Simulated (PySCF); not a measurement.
NMR shielding calculation of C7H9N

The run: NMR shielding calculation of C7H9N. Method and program: GIAO WP04/pcSseg-1 NMR shielding, non-relativistic, IEF-PCM acetone (PySCF 2.14.0).

The geometry comes from this level: GFN2-xTB. Figures and captions count atoms from 1; the log counts them from 0 in places.

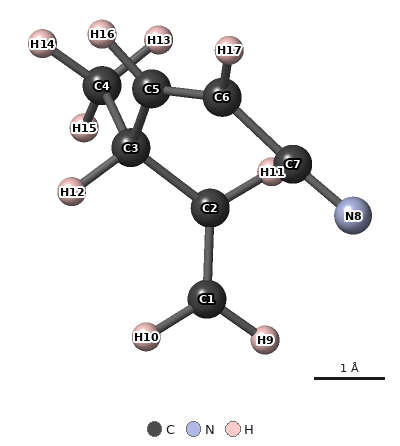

*The structure as given in the input (ball-and-stick view, seen at a tilt; atoms are numbered from 1 in the order of the input).*

Bond lengths as drawn: C–C 1.32 to 1.54 Å, C–H 1.08 to 1.10 Å and C–N 1.15 Å.

Summary:

- outcome: converged
- total energy: −334.902640 hartree
- HOMO: −8.53 eV
- LUMO: −3.39 eV
- dipole moment: 5.77 D
- isotropic shielding, C: 2.4 to 151.3 ppm
- isotropic shielding, N: −47.2 ppm
- isotropic shielding, H: 25.1 to 30.8 ppm
- hardware: 1 CPU thread, shared host
- wall time: 26 s
- peak memory: 0.99 GiB

The input:
```
{"job": {"xc": "WP04", "basis": "pcSseg-1", "solvent": "acetone", "kind": "nmr", "pop": false}, "charge": 0, "multiplicity": 1}
C     -1.619841    -1.010200    -1.133391
C     -0.704760    -0.112594    -0.822117
C     -0.354189     0.281263     0.582033
C     -0.656734     1.771674     0.797405
C      1.074974     0.007118     0.936634
C      1.945993    -0.747267     0.266963
C      1.700917    -1.453209    -0.926457
N      1.607910    -2.067621    -1.891605
H     -1.852364    -1.253319    -2.155135
H     -2.164539    -1.553112    -0.377703
H     -0.174394     0.424183    -1.597231
H     -0.976621    -0.296945     1.279577
H     -0.044579     2.380345     0.135118
H     -0.451534     2.062082     1.825658
H     -1.703065     1.973298     0.581717
H      1.408399     0.480085     1.852571
H      2.957429    -0.873752     0.636054
```

The first line tells a small driver script what to run in PySCF; the rest is the geometry in Å.

Launch command:
```bash
OMP_NUM_THREADS=1 python <driver script> task.json out
```

Log:
```
coarse grid: 14248 points
cycle   1  E = -334.6880552240  dE =  8.604e-01  |g| = 7.574e-01  |ddm| = 3.855e+00
cycle   2  E = -334.4908782925  dE =  1.972e-01  |g| = 1.192e+00  |ddm| = 1.626e+00
cycle   3  E = -334.7917557481  dE = -3.009e-01  |g| = 3.970e-01  |ddm| = 1.133e+00
cycle   4  E = -334.8277967039  dE = -3.604e-02  |g| = 3.704e-02  |ddm| = 2.687e-01
cycle   5  E = -334.8280464256  dE = -2.497e-04  |g| = 1.914e-02  |ddm| = 4.484e-02
cycle   6  E = -334.8281249909  dE = -7.857e-05  |g| = 7.382e-03  |ddm| = 1.856e-02
cycle   7  E = -334.8281380580  dE = -1.307e-05  |g| = 1.819e-03  |ddm| = 5.968e-03
cycle   8  E = -334.8281388377  dE = -7.797e-07  |g| = 4.090e-04  |ddm| = 1.674e-03
final grid: 137800 points
cycle   9  E = -334.9026218328  dE = -7.510e-05  |g| = 8.250e-03  |ddm| = 4.635e-02
cycle  10  E = -334.9026142718  dE =  7.561e-06  |g| = 9.809e-03  |ddm| = 1.486e-02
cycle  11  E = -334.9026383465  dE = -2.407e-05  |g| = 2.901e-03  |ddm| = 8.966e-03
cycle  12  E = -334.9026402294  dE = -1.883e-06  |g| = 5.041e-04  |ddm| = 2.226e-03
cycle  13  E = -334.9026402606  dE = -3.128e-08  |g| = 3.215e-04  |ddm| = 4.956e-04
cycle  14  E = -334.9026402846  dE = -2.400e-08  |g| = 8.087e-05  |ddm| = 2.550e-04
cycle  15  E = -334.9026402862  dE = -1.523e-09  |g| = 1.330e-05  |ddm| = 6.707e-05
cycle  16  E = -334.9026402862  dE = -3.809e-11  |g| = 4.012e-06  |ddm| = 1.312e-05
```

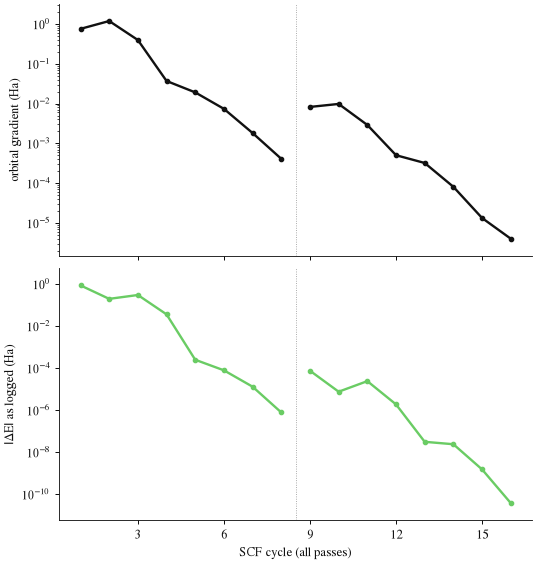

*Convergence of the self-consistent field: orbital gradient and size of the energy change against the SCF cycle. The dotted line marks the change from a coarse to the final integration grid.*

The first 8 cycles use a coarse grid, the final grid takes over at cycle 9, and the field converges after 16 cycles in all.

```
converged SCF energy = -334.9026402862

GIAO shielding tensors (ppm)
atom      isotropic    diamagn.    paramagn.     s11        s22        s33       span
  0 C       49.787     256.869    -207.082    -63.553     63.013    149.900    213.453
  1 C       27.201     261.015    -233.814    -95.028     34.187    142.445    237.473
  2 C      124.604     248.365    -123.760    114.410    124.201    135.203     20.793
  3 C      151.316     248.878     -97.562    132.929    148.373    172.646     39.717
  4 C        2.396     257.201    -254.805   -133.256     -2.451    142.894    276.150
  5 C       74.836     254.567    -179.731    -21.026     97.314    148.219    169.244
  6 C       52.547     262.358    -209.811    -68.346    -60.947    286.935    355.281
  7 N      -47.221     343.470    -390.692   -194.098   -153.331    205.764    399.862
  8 H       26.644      31.760      -5.116     23.501     26.123     30.309      6.808
  9 H       26.462      33.381      -6.919     22.720     26.271     30.396      7.676
 10 H       25.807      36.332     -10.525     22.480     27.070     27.870      5.389
 11 H       28.742      33.124      -4.382     26.198     27.768     32.261      6.063
 12 H       30.806      31.449      -0.643     27.470     29.442     35.505      8.036
 13 H       30.493      30.011       0.482     26.844     28.095     36.540      9.696
 14 H       30.810      30.290       0.520     26.997     29.108     36.324      9.327
 15 H       25.082      31.720      -6.638     21.786     24.356     29.105      7.320
 16 H       26.540      26.859      -0.320     23.166     27.256     29.197      6.031
```

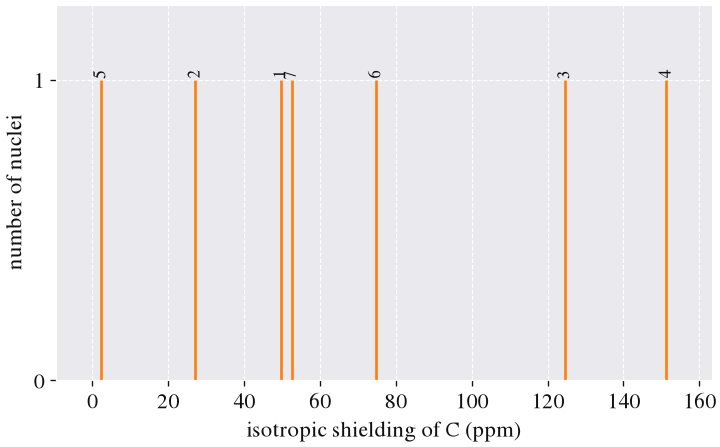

*Isotropic shieldings of the carbon nuclei in this fixed geometry, labelled by atom number; shielding grows to the right, so chemical shift grows to the left.*

The least shielded is C5 (2.4 ppm), the most shielded C4 (151.3 ppm).

Hardware used: one thread of Intel Xeon at 2.8 GHz. The machine was shared with other jobs.
